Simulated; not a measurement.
# 216-atom supercell of rocksalt SrO, part 2 of 2

PAW. The steps go on from the part before.

**3. Single point with HSE06**

in.yaml

```yaml
crystal:
  lattice:
    - [15.368240, 0.000000, 0.000000]
    - [0.000000, 15.368240, 0.000000]
    - [0.000000, 0.000000, 15.368240]
  atoms:
    - { symbol: O, position: [0.166667, 0.000000, 0.000000] }
    - { symbol: O, position: [0.166667, 0.000000, 0.333333] }
    - { symbol: O, position: [0.166667, 0.000000, 0.666667] }
    - { symbol: O, position: [0.166667, 0.333333, 0.000000] }
    - { symbol: O, position: [0.166667, 0.333333, 0.333333] }
    - { symbol: O, position: [0.166667, 0.333333, 0.666667] }
    - { symbol: O, position: [0.166667, 0.666667, 0.000000] }
    - { symbol: O, position: [0.166667, 0.666667, 0.333333] }
    - { symbol: O, position: [0.166667, 0.666667, 0.666667] }
    - { symbol: O, position: [0.500000, 0.000000, 0.000000] }
    - { symbol: O, position: [0.500000, 0.000000, 0.333333] }
    - { symbol: O, position: [0.500000, 0.000000, 0.666667] }
    - { symbol: O, position: [0.500000, 0.333333, 0.000000] }
    - { symbol: O, position: [0.500000, 0.333333, 0.333333] }
    - { symbol: O, position: [0.500000, 0.333333, 0.666667] }
    - { symbol: O, position: [0.500000, 0.666667, 0.000000] }
    - { symbol: O, position: [0.500000, 0.666667, 0.333333] }
    - { symbol: O, position: [0.500000, 0.666667, 0.666667] }
    - { symbol: O, position: [0.833333, 0.000000, 0.000000] }
    - { symbol: O, position: [0.833333, 0.000000, 0.333333] }
    - { symbol: O, position: [0.833333, 0.000000, 0.666667] }
    - { symbol: O, position: [0.833333, 0.333333, 0.000000] }
    - { symbol: O, position: [0.833333, 0.333333, 0.333333] }
    - { symbol: O, position: [0.833333, 0.333333, 0.666667] }
    - { symbol: O, position: [0.833333, 0.666667, 0.000000] }
    - { symbol: O, position: [0.833333, 0.666667, 0.333333] }
    - { symbol: O, position: [0.833333, 0.666667, 0.666667] }
    - { symbol: O, position: [0.000000, 0.166667, 0.000000] }
    - { symbol: O, position: [0.000000, 0.166667, 0.333333] }
    - { symbol: O, position: [0.000000, 0.166667, 0.666667] }
    - { symbol: O, position: [0.000000, 0.500000, 0.000000] }
    - { symbol: O, position: [0.000000, 0.500000, 0.333333] }
    - { symbol: O, position: [0.000000, 0.500000, 0.666667] }
    - { symbol: O, position: [0.000000, 0.833333, 0.000000] }
    - { symbol: O, position: [0.000000, 0.833333, 0.333333] }
    - { symbol: O, position: [0.000000, 0.833333, 0.666667] }
    - { symbol: O, position: [0.333333, 0.166667, 0.000000] }
    - { symbol: O, position: [0.333333, 0.166667, 0.333333] }
    - { symbol: O, position: [0.333333, 0.166667, 0.666667] }
    - { symbol: O, position: [0.333333, 0.500000, 0.000000] }
    - { symbol: O, position: [0.333333, 0.500000, 0.333333] }
    - { symbol: O, position: [0.333333, 0.500000, 0.666667] }
    - { symbol: O, position: [0.333333, 0.833333, 0.000000] }
    - { symbol: O, position: [0.333333, 0.833333, 0.333333] }
    - { symbol: O, position: [0.333333, 0.833333, 0.666667] }
    - { symbol: O, position: [0.666667, 0.166667, 0.000000] }
    - { symbol: O, position: [0.666667, 0.166667, 0.333333] }
    - { symbol: O, position: [0.666667, 0.166667, 0.666667] }
    - { symbol: O, position: [0.666667, 0.500000, 0.000000] }
    - { symbol: O, position: [0.666667, 0.500000, 0.333333] }
    - { symbol: O, position: [0.666667, 0.500000, 0.666667] }
    - { symbol: O, position: [0.666667, 0.833333, 0.000000] }
    - { symbol: O, position: [0.666667, 0.833333, 0.333333] }
    - { symbol: O, position: [0.666667, 0.833333, 0.666667] }
    - { symbol: O, position: [0.000000, 0.000000, 0.166667] }
    - { symbol: O, position: [0.000000, 0.000000, 0.500000] }
    - { symbol: O, position: [0.000000, 0.000000, 0.833333] }
    - { symbol: O, position: [0.000000, 0.333333, 0.166667] }
    - { symbol: O, position: [0.000000, 0.333333, 0.500000] }
    - { symbol: O, position: [0.000000, 0.333333, 0.833333] }
    - { symbol: O, position: [0.000000, 0.666667, 0.166667] }
    - { symbol: O, position: [0.000000, 0.666667, 0.500000] }
    - { symbol: O, position: [0.000000, 0.666667, 0.833333] }
    - { symbol: O, position: [0.333333, 0.000000, 0.166667] }
    - { symbol: O, position: [0.333333, 0.000000, 0.500000] }
    - { symbol: O, position: [0.333333, 0.000000, 0.833333] }
    - { symbol: O, position: [0.333333, 0.333333, 0.166667] }
    - { symbol: O, position: [0.333333, 0.333333, 0.500000] }
    - { symbol: O, position: [0.333333, 0.333333, 0.833333] }
    - { symbol: O, position: [0.333333, 0.666667, 0.166667] }
    - { symbol: O, position: [0.333333, 0.666667, 0.500000] }
    - { symbol: O, position: [0.333333, 0.666667, 0.833333] }
    - { symbol: O, position: [0.666667, 0.000000, 0.166667] }
    - { symbol: O, position: [0.666667, 0.000000, 0.500000] }
    - { symbol: O, position: [0.666667, 0.000000, 0.833333] }
    - { symbol: O, position: [0.666667, 0.333333, 0.166667] }
    - { symbol: O, position: [0.666667, 0.333333, 0.500000] }
    - { symbol: O, position: [0.666667, 0.333333, 0.833333] }
    - { symbol: O, position: [0.666667, 0.666667, 0.166667] }
    - { symbol: O, position: [0.666667, 0.666667, 0.500000] }
    - { symbol: O, position: [0.666667, 0.666667, 0.833333] }
    - { symbol: O, position: [0.166667, 0.166667, 0.166667] }
    - { symbol: O, position: [0.166667, 0.166667, 0.500000] }
    - { symbol: O, position: [0.166667, 0.166667, 0.833333] }
    - { symbol: O, position: [0.166667, 0.500000, 0.166667] }
    - { symbol: O, position: [0.166667, 0.500000, 0.500000] }
    - { symbol: O, position: [0.166667, 0.500000, 0.833333] }
    - { symbol: O, position: [0.166667, 0.833333, 0.166667] }
    - { symbol: O, position: [0.166667, 0.833333, 0.500000] }
    - { symbol: O, position: [0.166667, 0.833333, 0.833333] }
    - { symbol: O, position: [0.500000, 0.166667, 0.166667] }
    - { symbol: O, position: [0.500000, 0.166667, 0.500000] }
    - { symbol: O, position: [0.500000, 0.166667, 0.833333] }
    - { symbol: O, position: [0.500000, 0.500000, 0.166667] }
    - { symbol: O, position: [0.500000, 0.500000, 0.500000] }
    - { symbol: O, position: [0.500000, 0.500000, 0.833333] }
    - { symbol: O, position: [0.500000, 0.833333, 0.166667] }
    - { symbol: O, position: [0.500000, 0.833333, 0.500000] }
    - { symbol: O, position: [0.500000, 0.833333, 0.833333] }
    - { symbol: O, position: [0.833333, 0.166667, 0.166667] }
    - { symbol: O, position: [0.833333, 0.166667, 0.500000] }
    - { symbol: O, position: [0.833333, 0.166667, 0.833333] }
    - { symbol: O, position: [0.833333, 0.500000, 0.166667] }
    - { symbol: O, position: [0.833333, 0.500000, 0.500000] }
    - { symbol: O, position: [0.833333, 0.500000, 0.833333] }
    - { symbol: O, position: [0.833333, 0.833333, 0.166667] }
    - { symbol: O, position: [0.833333, 0.833333, 0.500000] }
    - { symbol: O, position: [0.833333, 0.833333, 0.833333] }
    - { symbol: Sr, position: [0.000000, 0.000000, 0.000000] }
    - { symbol: Sr, position: [0.000000, 0.000000, 0.333333] }
    - { symbol: Sr, position: [0.000000, 0.000000, 0.666667] }
    - { symbol: Sr, position: [0.000000, 0.333333, 0.000000] }
    - { symbol: Sr, position: [0.000000, 0.333333, 0.333333] }
    - { symbol: Sr, position: [0.000000, 0.333333, 0.666667] }
    - { symbol: Sr, position: [0.000000, 0.666667, 0.000000] }
    - { symbol: Sr, position: [0.000000, 0.666667, 0.333333] }
    - { symbol: Sr, position: [0.000000, 0.666667, 0.666667] }
    - { symbol: Sr, position: [0.333333, 0.000000, 0.000000] }
    - { symbol: Sr, position: [0.333333, 0.000000, 0.333333] }
    - { symbol: Sr, position: [0.333333, 0.000000, 0.666667] }
    - { symbol: Sr, position: [0.333333, 0.333333, 0.000000] }
    - { symbol: Sr, position: [0.333333, 0.333333, 0.333333] }
    - { symbol: Sr, position: [0.333333, 0.333333, 0.666667] }
    - { symbol: Sr, position: [0.333333, 0.666667, 0.000000] }
    - { symbol: Sr, position: [0.333333, 0.666667, 0.333333] }
    - { symbol: Sr, position: [0.333333, 0.666667, 0.666667] }
    - { symbol: Sr, position: [0.666667, 0.000000, 0.000000] }
    - { symbol: Sr, position: [0.666667, 0.000000, 0.333333] }
    - { symbol: Sr, position: [0.666667, 0.000000, 0.666667] }
    - { symbol: Sr, position: [0.666667, 0.333333, 0.000000] }
    - { symbol: Sr, position: [0.666667, 0.333333, 0.333333] }
    - { symbol: Sr, position: [0.666667, 0.333333, 0.666667] }
    - { symbol: Sr, position: [0.666667, 0.666667, 0.000000] }
    - { symbol: Sr, position: [0.666667, 0.666667, 0.333333] }
    - { symbol: Sr, position: [0.666667, 0.666667, 0.666667] }
    - { symbol: Sr, position: [0.166667, 0.166667, 0.000000] }
    - { symbol: Sr, position: [0.166667, 0.166667, 0.333333] }
    - { symbol: Sr, position: [0.166667, 0.166667, 0.666667] }
    - { symbol: Sr, position: [0.166667, 0.500000, 0.000000] }
    - { symbol: Sr, position: [0.166667, 0.500000, 0.333333] }
    - { symbol: Sr, position: [0.166667, 0.500000, 0.666667] }
    - { symbol: Sr, position: [0.166667, 0.833333, 0.000000] }
    - { symbol: Sr, position: [0.166667, 0.833333, 0.333333] }
    - { symbol: Sr, position: [0.166667, 0.833333, 0.666667] }
    - { symbol: Sr, position: [0.500000, 0.166667, 0.000000] }
    - { symbol: Sr, position: [0.500000, 0.166667, 0.333333] }
    - { symbol: Sr, position: [0.500000, 0.166667, 0.666667] }
    - { symbol: Sr, position: [0.500000, 0.500000, 0.000000] }
    - { symbol: Sr, position: [0.500000, 0.500000, 0.333333] }
    - { symbol: Sr, position: [0.500000, 0.500000, 0.666667] }
    - { symbol: Sr, position: [0.500000, 0.833333, 0.000000] }
    - { symbol: Sr, position: [0.500000, 0.833333, 0.333333] }
    - { symbol: Sr, position: [0.500000, 0.833333, 0.666667] }
    - { symbol: Sr, position: [0.833333, 0.166667, 0.000000] }
    - { symbol: Sr, position: [0.833333, 0.166667, 0.333333] }
    - { symbol: Sr, position: [0.833333, 0.166667, 0.666667] }
    - { symbol: Sr, position: [0.833333, 0.500000, 0.000000] }
    - { symbol: Sr, position: [0.833333, 0.500000, 0.333333] }
    - { symbol: Sr, position: [0.833333, 0.500000, 0.666667] }
    - { symbol: Sr, position: [0.833333, 0.833333, 0.000000] }
    - { symbol: Sr, position: [0.833333, 0.833333, 0.333333] }
    - { symbol: Sr, position: [0.833333, 0.833333, 0.666667] }
    - { symbol: Sr, position: [0.166667, 0.000000, 0.166667] }
    - { symbol: Sr, position: [0.166667, 0.000000, 0.500000] }
    - { symbol: Sr, position: [0.166667, 0.000000, 0.833333] }
    - { symbol: Sr, position: [0.166667, 0.333333, 0.166667] }
    - { symbol: Sr, position: [0.166667, 0.333333, 0.500000] }
    - { symbol: Sr, position: [0.166667, 0.333333, 0.833333] }
    - { symbol: Sr, position: [0.166667, 0.666667, 0.166667] }
    - { symbol: Sr, position: [0.166667, 0.666667, 0.500000] }
    - { symbol: Sr, position: [0.166667, 0.666667, 0.833333] }
    - { symbol: Sr, position: [0.500000, 0.000000, 0.166667] }
    - { symbol: Sr, position: [0.500000, 0.000000, 0.500000] }
    - { symbol: Sr, position: [0.500000, 0.000000, 0.833333] }
    - { symbol: Sr, position: [0.500000, 0.333333, 0.166667] }
    - { symbol: Sr, position: [0.500000, 0.333333, 0.500000] }
    - { symbol: Sr, position: [0.500000, 0.333333, 0.833333] }
    - { symbol: Sr, position: [0.500000, 0.666667, 0.166667] }
    - { symbol: Sr, position: [0.500000, 0.666667, 0.500000] }
    - { symbol: Sr, position: [0.500000, 0.666667, 0.833333] }
    - { symbol: Sr, position: [0.833333, 0.000000, 0.166667] }
    - { symbol: Sr, position: [0.833333, 0.000000, 0.500000] }
    - { symbol: Sr, position: [0.833333, 0.000000, 0.833333] }
    - { symbol: Sr, position: [0.833333, 0.333333, 0.166667] }
    - { symbol: Sr, position: [0.833333, 0.333333, 0.500000] }
    - { symbol: Sr, position: [0.833333, 0.333333, 0.833333] }
    - { symbol: Sr, position: [0.833333, 0.666667, 0.166667] }
    - { symbol: Sr, position: [0.833333, 0.666667, 0.500000] }
    - { symbol: Sr, position: [0.833333, 0.666667, 0.833333] }
    - { symbol: Sr, position: [0.000000, 0.166667, 0.166667] }
    - { symbol: Sr, position: [0.000000, 0.166667, 0.500000] }
    - { symbol: Sr, position: [0.000000, 0.166667, 0.833333] }
    - { symbol: Sr, position: [0.000000, 0.500000, 0.166667] }
    - { symbol: Sr, position: [0.000000, 0.500000, 0.500000] }
    - { symbol: Sr, position: [0.000000, 0.500000, 0.833333] }
    - { symbol: Sr, position: [0.000000, 0.833333, 0.166667] }
    - { symbol: Sr, position: [0.000000, 0.833333, 0.500000] }
    - { symbol: Sr, position: [0.000000, 0.833333, 0.833333] }
    - { symbol: Sr, position: [0.333333, 0.166667, 0.166667] }
    - { symbol: Sr, position: [0.333333, 0.166667, 0.500000] }
    - { symbol: Sr, position: [0.333333, 0.166667, 0.833333] }
    - { symbol: Sr, position: [0.333333, 0.500000, 0.166667] }
    - { symbol: Sr, position: [0.333333, 0.500000, 0.500000] }
    - { symbol: Sr, position: [0.333333, 0.500000, 0.833333] }
    - { symbol: Sr, position: [0.333333, 0.833333, 0.166667] }
    - { symbol: Sr, position: [0.333333, 0.833333, 0.500000] }
    - { symbol: Sr, position: [0.333333, 0.833333, 0.833333] }
    - { symbol: Sr, position: [0.666667, 0.166667, 0.166667] }
    - { symbol: Sr, position: [0.666667, 0.166667, 0.500000] }
    - { symbol: Sr, position: [0.666667, 0.166667, 0.833333] }
    - { symbol: Sr, position: [0.666667, 0.500000, 0.166667] }
    - { symbol: Sr, position: [0.666667, 0.500000, 0.500000] }
    - { symbol: Sr, position: [0.666667, 0.500000, 0.833333] }
    - { symbol: Sr, position: [0.666667, 0.833333, 0.166667] }
    - { symbol: Sr, position: [0.666667, 0.833333, 0.500000] }
    - { symbol: Sr, position: [0.666667, 0.833333, 0.833333] }
kpoints:
  mp_grid: { grid: [1, 1, 1] }
hamiltonian:
  xc: hse06
scf:
  occupations: { method: fermi_dirac, width: 0.01 }
output:
  forces: true
  eigenvalues: true
  populations: true
  eigenstates: { kpoints: [[0, 0, 0]], e_range: [-6.0, 6.0], localisation: true }
```

From the report of the run (the log itself wasn't saved):

| item | value |
| --- | --- |
| plane waves | 71015 |
| k points | 1 |
| bands | 1080 |
| electrons | 1728 |
| SCF iterations | 13 |
| outer exchange loops | 2 |
| free energy (eV) | -444632.3942 |
| E at zero smearing (eV) | -444632.3942 |
| Fermi energy (eV) | 9.384 |
| largest force (eV/Å) | 0.000 on atom 1 |

Run time: 9.2 min. Hardware: 1 × NVIDIA GB300 with 8 threads of Arm Neoverse-V2, shared host; peak host memory 17 GiB.

At the Γ point alone the filled levels end at 6.990 eV and the empty ones begin at 11.778 eV, a spacing of 4.79 eV.

The states next to the gap (eigenstates.tsv), from the top filled level:

| level (eV) | spin | filling | atoms sharing it | main element | its share | largest atom |
| --- | --- | --- | --- | --- | --- | --- |
| -0.08 | both | 2.00 | 73.2 | O | 0.92 | – |
| -0.08 | both | 2.00 | 75.2 | O | 0.92 | – |
| 0.00 | both | 2.00 | 118.6 | O | 0.95 | – |
| 0.00 | both | 2.00 | 118.6 | O | 0.95 | – |
| 0.00 | both | 2.00 | 118.6 | O | 0.95 | – |
| 4.79 | both | 0.00 | 199.4 | Sr | 0.64 | – |
| 4.79 | both | 0.00 | 199.4 | Sr | 0.64 | – |
| 4.79 | both | 0.00 | 199.4 | Sr | 0.64 | – |

**4. r²SCAN single point**

Edit in.yaml of step 3 so:

```diff
@@ -225,3 +225,3 @@
 hamiltonian:
-  xc: hse06
+  xc: r2scan
 scf:
```

From the report of the run (the log itself wasn't saved):

| item | value |
| --- | --- |
| plane waves | 92157 |
| k points | 1 |
| bands | 1080 |
| electrons | 1728 |
| SCF iterations | 8 |
| free energy (eV) | -445720.7992 |
| E at zero smearing (eV) | -445720.7992 |
| Fermi energy (eV) | 9.628 |
| largest force (eV/Å) | 0.000 on atom 1 |

It took 24 s on 1 × NVIDIA GB300 with 8 threads of Arm Neoverse-V2, shared host; peak host memory 9 GiB.

Top filled level 7.736 eV, lowest empty level 11.521 eV: 3.78 eV apart at the Γ point alone.

The states next to the gap (eigenstates.tsv), from the top filled level:

| level (eV) | spin | filling | atoms sharing it | main element | its share | largest atom |
| --- | --- | --- | --- | --- | --- | --- |
| -0.07 | both | 2.00 | 114.9 | O | 0.93 | – |
| -0.07 | both | 2.00 | 120.6 | O | 0.93 | – |
| 0.00 | both | 2.00 | 118.0 | O | 0.96 | – |
| 0.00 | both | 2.00 | 118.0 | O | 0.96 | – |
| 0.00 | both | 2.00 | 118.0 | O | 0.96 | – |
| 3.78 | both | 0.00 | 197.9 | Sr | 0.65 | – |
| 3.78 | both | 0.00 | 197.9 | Sr | 0.65 | – |
| 3.78 | both | 0.00 | 197.9 | Sr | 0.65 | – |

**5. What came out**

What follows sums up all 2 parts.

| level | time | top filled to lowest empty (eV) | energy (eV/atom) | pressure (GPa) |
| --- | --- | --- | --- | --- |
| PBEsol | 17 s (GPU) | 3.19 | -2028.0539 | 0.07 |
| HSE06 | 9.2 min (GPU) | 4.79 | -2058.4833 | - |
| r²SCAN | 24 s (GPU) | 3.78 | -2063.5222 | - |

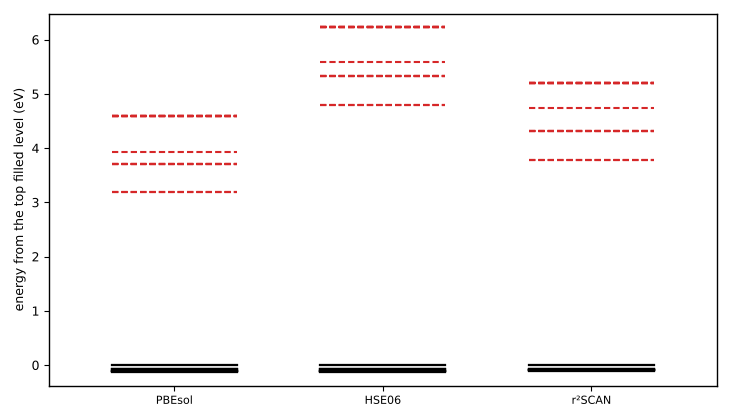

Levels near the gap by PBEsol, HSE06, r²SCAN: filled black, empty red and dashed.

At the same k points, PBEsol gives a spacing 1.60 eV smaller and r²SCAN gives a spacing 1.00 eV smaller than the 4.79 eV of HSE06. Exact exchange costs time: HSE06 ran about 32 times as long as PBEsol on the same kind of device. With one k point the spacing samples only the states that fold onto it, so it can exceed the gap over the zone.
